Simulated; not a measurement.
## 1T-FeClBr bilayer (like faces together) in a perpendicular field

Aim: how the 1T-FeClBr bilayer (like faces together) screens a field along its normal, and what the field does to its bands. A positive field points along +c.

Method: plane-wave DFT, PBEsol+U-D3(BJ), built-in PAW.

### Step 1. The starting structure

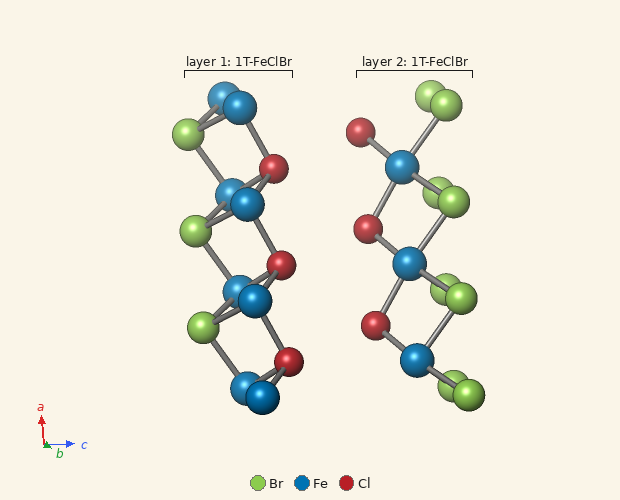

The starting structure, seen from the side, with the c axis across the page (bromine green, iron blue, chlorine red). 3×1×1 cells are drawn. Bonds to atoms that aren't drawn are left out. Some periodic images of atoms are drawn too.

The cell holds 6 atoms: 2 Br, 2 Fe and 2 Cl. Its edges and angles: a = 3.472 Å, b = 3.472 Å, c = 47.431 Å, α = 90.0°, β = 90.0°, γ = 120.0°. Regions: layer 1: 1T-FeClBr, 3 atoms (1 Br, 1 Fe and 1 Cl); layer 2: 1T-FeClBr, 3 atoms (1 Br, 1 Fe and 1 Cl). Vacuum lies along c.

### Step 2. Relaxing the slab

h

The starting cell is a guess, so the in-plane lattice and the atoms are relaxed first, with the slab cut off from its images along the normal.

input.yaml reads:

```yaml
crystal:
  lattice:
    - [3.471932, 0.0, 0.0]
    - [-1.735966, 3.0067813122, 0.0]
    - [0.0, 0.0, 47.4310423594]
  atoms:
    - { symbol: Br, position: [0.6666666667, 0.3333333333, 0.4132314835] }
    - { symbol: Fe, position: [0.0, 0.0, 0.4438027039], spin: 4.0 }
    - { symbol: Cl, position: [0.3333333333, 0.6666666667, 0.4673209796] }
    - { symbol: Br, position: [0.0, 0.0, 0.5867685165] }
    - { symbol: Fe, position: [0.3333333333, 0.6666666667, 0.5561972961], spin: 4.0 }
    - { symbol: Cl, position: [0.6666666667, 0.3333333333, 0.5326790204] }
  periodic: [true, true, false]
magnetization:
  spin_polarized: true
kpoints:
  mp_grid: { grid: [12, 12, 1] }
hamiltonian:
  xc: pbesol
  dispersion: d3bj
  hubbard: { sites: [{ species: Fe, l: d, u_eff: 2.0 }] }
scf:
  occupations: { method: fermi_dirac, width: 0.05 }
  convergence: { dr2_threshold: 1.0e-09 }
relax:
  f_tol: 0.004
  max_steps: 90
  cell: {}
output:
  write_potential: true
  write_density: true
  volumetric_format: npy
```

Run with:

```sh
$ dft run input.yaml --threads 4 --pin off --max-ram 12288MiB --backend cpu --events-out ev --progress --plain --runs-dir out
```

Numbers of over 12 decimals in the logs are rounded to 6 here.

Log:

```text
Warning: relax.cell: scf.convergence.dr2_threshold = 1e-9 eV is looser than the 1.8052121585e-10 eV advised for a relaxation that steers and ends on the stress (1e-10 eV for each atom of the cell: 6, times the square of relax.cell.stress_2d_tol = 0.05 N/m over 18.2 Å (the atoms' height at the walk's start and 5 Å past either face), 2.743e-2 GPa, over a crystal's default 0.05). What an SCF threshold leaves in a stress goes as its square root, and in the free energy as the threshold itself, and one threshold admits the most on a small cell: [figures from the program's tests cut] Set scf.convergence.dr2_threshold to 1.8052121585e-10 eV or tighter. [rest of the remark cut]
Br: projections on atomic orbitals take those of the free atom [Ar 3d10] 4s2 4p5, of charge +0.00 (hamiltonian.pseudopotentials.projection_atoms); the dataset's partial waves leave at most 2.8e-6 of an orbital's norm unspanned inside its sphere
Fe: projections on atomic orbitals take those of the free atom [Ne] 3s2 3p6 3d6 4s2, of charge +0.00 (hamiltonian.pseudopotentials.projection_atoms); the dataset's partial waves leave at most 1.1e-6 of an orbital's norm unspanned inside its sphere
Cl: projections on atomic orbitals take those of the free atom [Ne] 3s2 3p5, of charge +0.00 (hamiltonian.pseudopotentials.projection_atoms); the dataset's partial waves leave at most 2.1e-7 of an orbital's norm unspanned inside its sphere
Engine: dft, aarch64-unknown-linux-gnu
Pseudopotentials: kind: paw
Pseudopotential: Br, paw, valence charge 7, recommended cutoff 420 eV (normal), Br.paw
Pseudopotential: Fe, paw, valence charge 16, recommended cutoff 420 eV (normal), Fe.paw
Pseudopotential: Cl, paw, valence charge 7, recommended cutoff 420 eV (normal), Cl.paw
Functional definition: PBEsol
  exchange = pbesol_x
  correlation = pbesol_c
Crystal: 6 atoms, lattice volume = 495.149 Å³
Basis set: ecut = 420 eV, 9645 PW (Γ), exchange–correlation on 48×48×640 points (8 copies of the dense FFT grid, shifted against one another)
Bands: 41, of which v1, the nominal top of the filled ones, is band 30 counted from 1 (29 counted from 0)
Symmetry: 6 space group operations
Space group: P3m1 (ITA 156), of the structure as read, at distance tolerance 7.9e-5 Å
Magnetic group: BNS 156.49 (UNI 1279), of the structure as read, at distance tolerance 7.9e-5 Å
k-points: 19 of 144 (time reversal used)
Non-local potential: Br, projectors of the file, l = 0: 2, l = 1: 2, l = 2: 2
Non-local potential: Fe, projectors of the file, l = 0: 3, l = 1: 2, l = 2: 3, l = 3: 1
Non-local potential: Cl, projectors of the file, l = 0: 2, l = 1: 2, l = 2: 2
PAW form: soft (Blöchl's): semilocal exchange-correlation on the pseudo side does not see the compensation charge
PAW frozen core: Br, regenerated for the run's functional, and the local potential with it (the file was generated under x = pbe(κ = 0.804, μ = 0.219515), c = pbe(β = 0.066725))
PAW frozen core: Fe, regenerated for the run's functional, and the local potential with it (the file was generated under x = pbe(κ = 0.804, μ = 0.219515), c = pbe(β = 0.066725))
PAW frozen core: Cl, regenerated for the run's functional, and the local potential with it (the file was generated under x = pbe(κ = 0.804, μ = 0.219515), c = pbe(β = 0.066725))
PAW one-centre angular grid: Br, 110 points (default); XC on 64 Gauss nodes
PAW one-centre angular grid: Fe, 590 points (default); XC on 64 Gauss nodes
PAW one-centre angular grid: Cl, 110 points (default); XC on 64 Gauss nodes
Initial density: superposition of atomic densities (neutral atoms: chi_scale 0, normalization atom)
Starting moments: Σ|m| = 8 μB on 2 of 6 sites
Initial wavefunctions: pseudopotential atomic-orbital guess
Functional: x = pbesol(κ = 0.804, μ = 0.123457), c = pbesol(β = 0.046)
iter 1 solved again at ethr=1.59e-3 eV; its pass at ethr=3.10e-3 eV (dr2=9.52e-1 eV) is discarded
SCF iter   1: F=—  HF=-16493.607071 eV  |F-HF|=—  |Δ(HF+E_count)|=         —  Δρ=9.64e-3 (↑7.45e-3 ↓9.64e-3)  dr2=9.60e-1  dr2_m=1.39e-1  M=8.000 μB ∫|m|=8.017 μB  β_m=0.30  ethr=1.59e-3  ⟨swp⟩=1.5  Hψ=14544  notcnv=0
preconditioner: auto → none  [metal: Δε(μ)=0.009 eV  Ē_g=10.902 eV  σ=0.050 eV  W_gap=0.04  n_scr=28 (ndim 8)  ℏωp=11.1 eV  f_vac=0.746  D(μ)=4.31/eV (n_scr^D=18)  sad-step TF]
SCF iter   2: F=—  HF=-16493.582124 eV  |F-HF|=—  |Δ(HF+E_count)|=   2.49e-2  Δρ=6.37e-3 (↑5.13e-3 ↓6.37e-3)  dr2=4.18e-1  dr2_m=6.57e-2  M=8.000 μB ∫|m|=8.021 μB  β_m=0.30  ethr=1.59e-3  ⟨swp⟩=3.6  Hψ=2596  notcnv=0
SCF iter   3: F=—  HF=-16493.592036 eV  |F-HF|=—  |Δ(HF+E_count)|=   9.91e-3  Δρ=7.99e-3 (↑2.69e-3 ↓7.99e-3)  dr2=1.23e0  dr2_m=9.02e-2  M=8.000 μB ∫|m|=8.025 μB  β_m=0.30  ethr=6.97e-4  ⟨swp⟩=3.7  Hψ=3200  notcnv=0  defer=76
SCF iter   4: F=—  HF=-16495.983397 eV  |F-HF|=—  |Δ(HF+E_count)|=    2.39e0  Δρ=7.11e-2 (↑1.70e-2 ↓7.11e-2)  dr2=1.98e2  dr2_m=5.03e0  M=6.052 μB ∫|m|=6.502 μB  β_m=0.30  ethr=6.97e-4  ⟨swp⟩=4.9  Hψ=4135  notcnv=0  defer=154
SCF iter   5: F=—  HF=-16493.857374 eV  |F-HF|=—  |Δ(HF+E_count)|=    2.13e0  Δρ=3.39e-2 (↑1.02e-2 ↓3.39e-2)  dr2=4.34e1  dr2_m=8.18e-1  M=8.000 μB ∫|m|=8.035 μB  β_m=0.30  ethr=6.97e-4  ⟨swp⟩=3.7  Hψ=3077  notcnv=0  defer=171
SCF iter   6: F=—  HF=-16493.712993 eV  |F-HF|=—  |Δ(HF+E_count)|=   1.44e-1  Δρ=2.78e-2 (↑1.23e-2 ↓2.78e-2)  dr2=3.99e1  dr2_m=4.13e-1  M=8.000 μB ∫|m|=8.038 μB  β_m=0.30  ethr=6.97e-4  ⟨swp⟩=2.9  Hψ=2509  notcnv=0  defer=178
SCF iter   7: F=—  HF=-16519.173713 eV  |F-HF|=—  |Δ(HF+E_count)|=    2.55e1  Δρ=1.53e-1 (↑6.41e-2 ↓1.53e-1)  dr2=8.60e2  dr2_m=2.19e1  M=2.161 μB ∫|m|=3.637 μB  β_m=0.30  ethr=6.97e-4  ⟨swp⟩=8.7  Hψ=6813  notcnv=0  defer=158
SCF iter   8: F=—  HF=-16493.903994 eV  |F-HF|=—  |Δ(HF+E_count)|=    2.53e1  Δρ=5.76e-2 (↑1.67e-2 ↓5.76e-2)  dr2=1.06e2  dr2_m=3.26e0  M=7.050 μB ∫|m|=7.095 μB  β_m=0.30  ethr=6.97e-4  ⟨swp⟩=5.8  Hψ=4706  notcnv=0  defer=189
SCF iter   9: F=—  HF=-16493.264439 eV  |F-HF|=—  |Δ(HF+E_count)|=   6.40e-1  Δρ=2.48e-2 (↑1.63e-2 ↓2.48e-2)  dr2=4.54e-1  dr2_m=1.89e0  M=7.999 μB ∫|m|=8.020 μB  β_m=1.00  ethr=6.97e-4  ⟨swp⟩=5.3  Hψ=3758  notcnv=0  defer=133
SCF iter  10: F=—  HF=-16493.490059 eV  |F-HF|=—  |Δ(HF+E_count)|=   2.26e-1  Δρ=6.88e-3 (↑4.15e-3 ↓6.88e-3)  dr2=7.26e-1  dr2_m=1.24e-2  M=8.000 μB ∫|m|=8.032 μB  β_m=1.00  ethr=6.97e-4  ⟨swp⟩=2.9  Hψ=3295  notcnv=0  defer=181
SCF iter  11: F=—  HF=-16493.907909 eV  |F-HF|=—  |Δ(HF+E_count)|=   4.18e-1  Δρ=3.97e-2 (↑2.28e-3 ↓3.97e-2)  dr2=3.89e1  dr2_m=1.73e0  M=8.000 μB ∫|m|=8.046 μB  β_m=0.30  ethr=6.97e-4  ⟨swp⟩=3.6  Hψ=2667  notcnv=0  defer=181
[...]
SCF iter  53: F=—  HF=-16495.276258 eV  |F-HF|=—  |Δ(HF+E_count)|=   1.33e-9  Δρ=8.67e-7 (↑2.88e-7 ↓8.67e-7)  dr2=5.29e-9  dr2_m=1.11e-9  M=8.000 μB ∫|m|=8.027 μB  β_m=0.48  ethr=8.11e-11  ⟨swp⟩=2.8  Hψ=5852  notcnv=0  defer=357
iter 54 met the thresholds in force, and the SCF goes on: an eigenvalue changes by 0.31 meV, over its tolerance of 0.06 meV (output.eigenvalues, Limitations)
SCF iter  54: F=-16495.276258 eV  HF=-16495.276258 eV  |F-HF|=1.46e-10  |Δ(HF+E_count)|=   2.96e-9  Δρ=3.77e-7 (↑2.60e-7 ↓3.77e-7)  dr2=9.44e-10  dr2_m=2.97e-10  M=8.000 μB ∫|m|=8.027 μB  β_m=0.54  ethr=1.67e-12  ⟨swp⟩=2.3  Hψ=11623  notcnv=0
iter 55 met the thresholds in force, and the SCF goes on: an eigenvalue changes by 0.24 meV, over its tolerance of 0.06 meV (output.eigenvalues, Limitations)
SCF iter  55: F=-16495.276258 eV  HF=-16495.276258 eV  |F-HF|=4.55e-10  |Δ(HF+E_count)|=  4.62e-10  Δρ=2.75e-7 (↑1.38e-7 ↓2.75e-7)  dr2=6.43e-10  dr2_m=1.16e-10  M=8.000 μB ∫|m|=8.027 μB  β_m=1.00  ethr=1.57e-12  ⟨swp⟩=1.4  Hψ=10022  notcnv=0
Mixer restart at iter 55: flushing history
SCF iter  56: F=-16495.276258 eV  HF=-16495.276258 eV  |F-HF|=9.30e-9  |Δ(HF+E_count)|=   2.15e-9  Δρ=4.80e-7 (↑3.69e-7 ↓4.80e-7)  dr2=9.38e-9  dr2_m=5.73e-11  M=8.000 μB ∫|m|=8.027 μB  β_m=1.00  ethr=1.07e-12  ⟨swp⟩=3.8  Hψ=7651  notcnv=0  defer=357  κ⁻¹=1.0e0(r=1)
SCF iter  57: F=-16495.276258 eV  HF=-16495.276258 eV  |F-HF|=3.46e-10  |Δ(HF+E_count)|=   1.97e-9  Δρ=1.06e-7 (↑3.93e-8 ↓1.06e-7)  dr2=1.23e-10  dr2_m=1.54e-11  M=8.000 μB ∫|m|=8.027 μB  ethr=1.07e-12  ⟨swp⟩=1.5  Hψ=10751  notcnv=0
WARN: dispersion: an atom stands within reach of a switch of its C6 between two reference coordination numbers of its element: through that C6 alone, e_disp changes by 0.025 eV or more while the distances to its neighbours run over a stretch of 0.05 Å that contains this geometry (sites counted from 0 in the run's list of atoms or, in a supercell that it derives, in that cell's: here a list of 6) — site 1 (Fe): coordination number 5.300 (about 5.01 to 5.59 with every neighbour 0.05 Å farther or nearer), switch near 5.393 between the references 1.648 (weight 1.00) and 9.138 (weight 0.00), e_disp changing by some 0.11 eV; [rest of the remark cut]
SCF 1 converged in 57 iterations: F = -16495.276258 eV  dr2 = 1.23e-10
iter 1 solved again at ethr=1.00e-12 eV; its pass at ethr=1.67e-6 eV (dr2=1.23e-10 eV) is discarded
SCF iter   1: F=—  HF=-16495.276258 eV  |F-HF|=—  |Δ(HF+E_count)|=         —  Δρ=1.06e-7 (↑3.97e-8 ↓1.06e-7)  dr2=1.23e-10  dr2_m=1.54e-11  M=8.000 μB ∫|m|=8.027 μB  ethr=1.00e-12  ⟨swp⟩=1.6  Hψ=47539  notcnv=0
preconditioner: auto → Resta (q_TF=auto, 1.896 Å⁻¹)  ε∞=2.1  [insulator: Δε(μ)=1.068 eV  Ē_g=10.233 eV  σ=0.050 eV  W_gap=1.00  n_scr=28 (ndim 8)  ℏωp=10.7 eV  f_vac=0.742  D(μ)=0.00/eV (n_scr^D=0)  ε∞_Penn≈2.1  vacuum switching on, ρ_ref=7.6e-3 e/Å³]
spin=Collinear: Resta preconditioning applied to the charge; magnetization (m = ρ↑ − ρ↓) channel mixes plain (no charge-response kernel on spin).
SCF iter   2: F=—  HF=-16495.274013 eV  |F-HF|=—  |Δ(HF+E_count)|=   2.25e-3  Δρ=6.07e-4 (↑4.10e-4 ↓6.07e-4)  dr2=2.19e-3  dr2_m=7.43e-5  M=8.000 μB ∫|m|=8.027 μB  ethr=1.67e-6  ⟨swp⟩=1.9  Hψ=30374  notcnv=0
SCF iter   3: F=—  HF=-16495.274811 eV  |F-HF|=—  |Δ(HF+E_count)|=   7.98e-4  Δρ=9.91e-5 (↑6.69e-5 ↓9.91e-5)  dr2=9.17e-5  dr2_m=1.45e-5  M=8.000 μB ∫|m|=8.027 μB  ethr=1.67e-6  ⟨swp⟩=1.4  Hψ=17782  notcnv=0
SCF iter   4: F=—  HF=-16495.276258 eV  |F-HF|=—  |Δ(HF+E_count)|=   1.45e-3  Δρ=8.22e-6 (↑5.68e-6 ↓8.22e-6)  dr2=4.72e-6  dr2_m=5.79e-8  M=8.000 μB ∫|m|=8.027 μB  ethr=2.78e-7  ⟨swp⟩=1.1  Hψ=13321  notcnv=0
a single-point calculation of the run's input, under the relaxation's own `scf.mixing.negative_modes` where the relaxation goes by `scf.lower_state_search: light` itself or types `scf.max_iter`, was made at the relaxed geometry, from the atoms, in 61 SCF iterations in all. It converged +2.3 meV from the relaxation's final energy, with moments (0.14, 3.48, 0.12, 0.14, 3.48, 0.12 Bohr magnetons, atom by atom), which does not count as lower, and the relaxation's result stands. No further magnetic order was relaxed to its end, and one can end lower (see `relax.adjacent_minimum`).
SCF converged after 4 iterations
Magnetization: -0.0000 μB (30.0000 up, 30.0000 down)
Absolute magnetization: 8.0089 μB (∫|ρ↑−ρ↓|, with the PAW one-centre terms)
Spin contamination: 4.0141 ħ² per cell (⟨S²⟩ above its minimum at these occupations)
Per-site moments (μB) at R_I (Å): [(0.134637, 1.065047), (3.476214, 1.011126), (0.117626, 1.011126), (-0.134700, 1.065114), (-3.476418, 1.011202), (-0.116889, 1.011202)]
Free energy (F): -16495.278554 eV
Harris-Foulkes:  -16495.278554 eV  (|F-HF|=2.66e-10)
Internal energy: -16495.278551 eV  (E = F + TS)
E sigma→0 (E₀):  -16495.278553 eV
Entropy (-TS):   -0.000003 eV (-0.001 meV/atom)
Fermi energy:    -5.440812 eV
--- Per-component energies (eV) ---
  E_band       = -1573.936842
  E_kinetic    = 1269.469312
  E_local      = -251327.589993  (includes V_loc(G=0)·N_el)
  E_nonlocal   = 665.153676
  E_hartree    = 124600.521607
  E_xc         = -960.670533
  E_vxc        = -741.902261  (∫ρ·V_xc dr)
  E_hubbard    = 0.805001  (on-site DFT+U / exact-exchange correction)
  E_vhub       = -11.145444  (the Hubbard potential's part of the band-sum identity)
  E_paw        = -8370.677900  (= ΣΔE_a)
  E_vpaw       = -628.962000  (= ΣTr[D̂ρ^β])
  E_aug_tail   = 0.001856  (compensation charges beyond the density's cutoff)
  E_ewald      = 117628.183665
  E_disp       = -1.175050  (pairwise vdW)
  E_core_change = 0.699808  (= ΣΔE_core)
  E_smearing   = -0.000003  (= −TS)
  E_closure    = 0.000000  (closes the sum)
  Σ components = -16495.278554   (vs F -16495.278554, Δ=0.00e0)
--- Forces (eV/Å), atoms counted from 1 ---
  atom   1  Br     0.00044733    -0.00025827     0.00169694
  atom   2  Fe     0.00003470    -0.00002003     0.00007331
  atom   3  Cl    -0.00041085     0.00023720    -0.00373142
  atom   4  Br     0.00016575    -0.00009570    -0.00196263
  atom   5  Fe    -0.00053305     0.00030776     0.00005242
  atom   6  Cl     0.00029517    -0.00017042     0.00387267
  max |Σ_I F_I| component: 1.30e-6 eV/Å
--- 2D stress c σ (N/m, compression-positive) ---
       -0.023106      -0.013182       0.000000
       -0.013182      -0.038327       0.000000
        0.000000       0.000000      -0.000000
  P = ½ c Tr σ = -0.0307 N/m
--- Band table (eV; the first three rows and the last of 86) ---
  k-point 0 ↑: bands = [... 26 lower, -7.1935, -6.4322, -6.2667, -6.2415, -4.7266, -4.2821, -3.5714, -2.8954, ... 7 higher]
  k-point 1 ↑: bands = [... 26 lower, -7.2978, -6.5484, -6.3778, -6.2985, -4.6516, -4.2429, -3.6745, -2.9421, ... 7 higher]
  k-point 2 ↑: bands = [... 26 lower, -7.5330, -7.0876, -6.4162, -6.3313, -4.4984, -4.1851, -3.7973, -3.0132, ... 7 higher]
  k-point 42 ↓: bands = [... 26 lower, -8.1525, -6.7293, -6.5319, -6.0540, -4.9528, -3.9743, -3.5811, -2.7872, ... 7 higher]
  the weakly bound empty levels are not read free of the cell's end (hubbard_term)
--- Relaxed structure (28 steps of the walk, 23 accepted, 4 SCFs on fresh bases) ---
  F+E_penalty+E_count = -16495.27855441 eV   max|allowed force component| = 3.872e-3 eV/Å   (the final SCF, on the basis selected at the relaxed cell)
  cell:  # Å, volume = 533.0702 Å³
    - [3.618317, -0.027279, 0]
    - [-1.832783, 3.119915, 0]
    - [0, 0, 47.4310423594]
  atoms:
    - { symbol: Br, position: [0.668546, 0.331454, 0.409630] }
    - { symbol: Fe, position: [0.00142986, -0.00142986, 0.442099] }
    - { symbol: Cl, position: [0.336234, 0.663766, 0.469903] }
    - { symbol: Br, position: [-0.00223182, 0.00223182, 0.590374] }
    - { symbol: Fe, position: [0.330615, 0.669385, 0.557902] }
    - { symbol: Cl, position: [0.665406, 0.334594, 0.530092] }
```

The job ended after 53 min (4 threads of Arm Neoverse V1, shared host; peak memory 6 GiB; 3.5 h of CPU time).

Step by step (22 of 33):

```csv
step,energy less that of the first step (eV),largest force component (eV/Å),volume (Å³)
1,0.0000,2.3669,495.15
3,-0.9218,2.1311,519.97
4,-0.6180,1.1179,571.63
6,-1.0328,0.4927,550.63
7,-1.0930,0.0834,549.25
9,-1.1083,0.1529,532.42
10,-1.1112,0.0529,533.56
12,-1.1119,0.0253,534.16
13,-1.1120,0.0013,534.09
15,-1.1164,0.0070,534.09
16,-1.1163,0.0100,534.09
18,-1.1164,0.0027,534.09
19*,-1.1164,0.0027,534.09
21,-1.1925,0.0319,533.40
22,-1.1946,0.0713,531.73
24,-1.1956,0.0060,533.24
25,-1.1957,0.0048,533.12
27*,-1.1979,0.0044,533.07
28,-1.1979,0.0055,533.07
30,-1.1979,0.0086,533.07
31,-1.1979,0.0039,533.07
32*,-1.1979,0.0039,533.07
```

Relaxation steps marked * repeat the geometry before them on a plane-wave basis chosen anew for their cell, so energy and pressure can jump there. Other such steps can lie between the rows shown. Relaxation steps 4, 16, 17, 29, 30 were tried and not accepted.

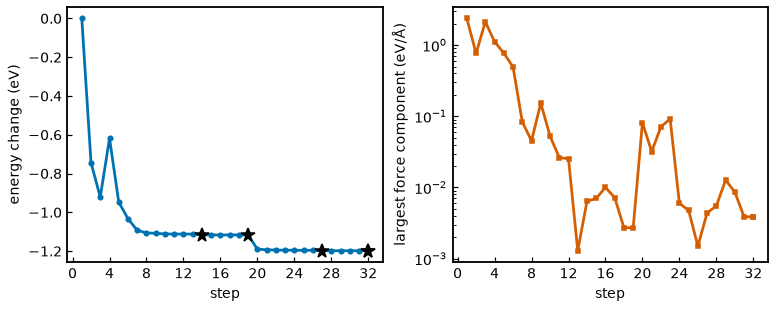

Energy and largest force along the relaxation. Stars mark steps on a basis chosen anew.

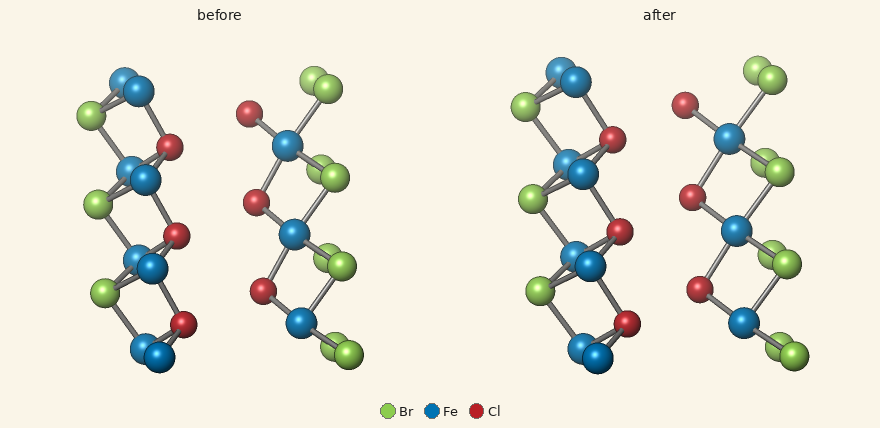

The structure before and after the relaxation, drawn at the same scale. Bonds to atoms that aren't drawn are left out.

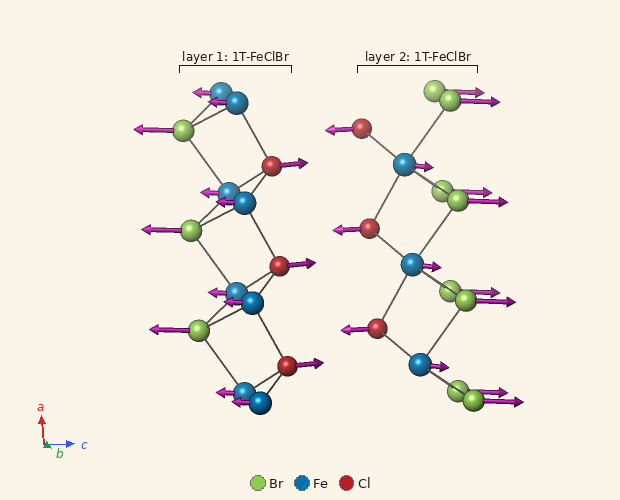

Displacements in the relaxation, exaggerated, measured against the changing cell; the longest in the cell stands for 0.17 Å. Bonds to atoms that aren't drawn are left out. 3×1×1 cells are drawn. Some periodic images of atoms are drawn too.

```
cell as run  before   after  change
      a (Å)   3.472   3.618  +4.2 %
      b (Å)   3.472   3.618  +4.2 %
      γ (°)  120.00  120.86  +0.7 %
```

The atoms that moved most (Å, along periodic axes as changes of fractional coordinates times the final cell, across vacuum about the mean position):

| atom | dx | dy | dz | length |
| --- | --- | --- | --- | --- |
| Br4 | -0.012 | 0.007 | 0.171 | 0.172 |
| Br1 | 0.010 | -0.006 | -0.171 | 0.171 |
| Cl3 | 0.016 | -0.009 | 0.122 | 0.124 |
| Cl6 | -0.007 | 0.004 | -0.123 | 0.123 |
| Fe5 | -0.015 | 0.009 | 0.081 | 0.083 |
| Fe2 | 0.008 | -0.005 | -0.081 | 0.081 |

Final coordinates:

```cif
data_structure
_symmetry_space_group_name_H-M 'P 1'
_symmetry_Int_Tables_number 1
_cell_length_a 3.6184
_cell_length_b 3.6184
_cell_length_c 47.4310
_cell_angle_alpha 90.000
_cell_angle_beta 90.000
_cell_angle_gamma 120.864
_cell_volume 533.07
loop_
_atom_site_label
_atom_site_type_symbol
_atom_site_fract_x
_atom_site_fract_y
_atom_site_fract_z
_atom_site_occupancy
Br1 Br 0.66855 0.33145 0.40963 1
Fe2 Fe 0.00143 0.99857 0.44210 1
Cl3 Cl 0.33623 0.66377 0.46990 1
Br4 Br 0.99777 0.00223 0.59037 1
Fe5 Fe 0.33062 0.66938 0.55790 1
Cl6 Cl 0.66541 0.33459 0.53009 1
```

This step gave:

```yaml
site_moments: 0.1346, 3.476, 0.1176, -0.1347, -3.476, -0.1169 μB
```

(Continued in part 2 of 5.)

[Logs are printed without paths, hosts, clocks, repeated set-up lines and the standing remarks that a program may print on its own settings, such as how far it seeks lower states.]

[Hosts, paths, dates, database ids (printed as entryN), source tags and the programs' standing remarks are cut or masked in the printed files.]

[Maps of the electrostatic potential energy from the program leave out the sawtooth potential of an applied field or a dipole correction, so their vacuum need not be flat; planar profiles and work functions include it.]
